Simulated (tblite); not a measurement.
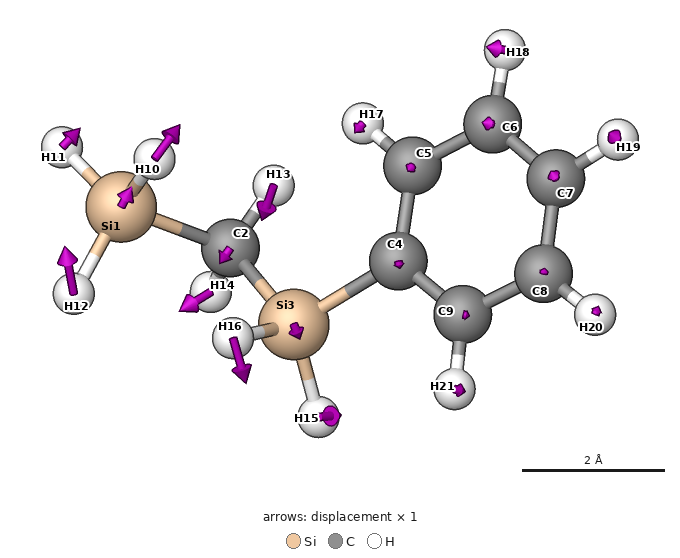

This is a relaxation of C$_{7}$H$_{12}$Si$_{2}$. The starting structure is drawn; purple arrows show the displacements, at their true length. The two geometries are superimposed by the best rigid fit.

A ball-and-stick model, seen at a tilt.

These are results of GFN2-xTB geometry optimisation, gas phase (tblite), not measurements. 

Question: Which element moves most?

Answer: Hydrogen: up to 0.78 Å, against 0.34 Å for silicon.

Question: What did the optimiser do to the structure, and how much energy did it gain?

Answer: H12 moves most after the best rigid fit: 0.78 Å. By element the largest moves are H 0.78 Å, Si 0.34 Å, C 0.29 Å. Near-neighbour distances that change, for instance: C2–Si3 1.845 → 1.900 Å, Si1–C2 1.865 → 1.900 Å, C2–H13 1.122 → 1.090 Å, Si3–C4 1.857 → 1.889 Å. Bond angles that change, for instance: Si1–C2–Si3 106.7° → 116.6°, C2–Si1–H10 105.4° → 111.3°, C6–C7–H19 114.3° → 120.3°. Among other motions, torsion angles change about C2–Si3 by about 35°. After 125 geometry steps the energy has fallen by 0.440 eV.

Cost: the GFN2-xTB geometry optimisation behind this (21 atoms in its input) took 1.3 s (wall time) on one thread of Intel Xeon Platinum 8488C, with a peak memory of 0.18 GiB. The host was shared with other jobs.
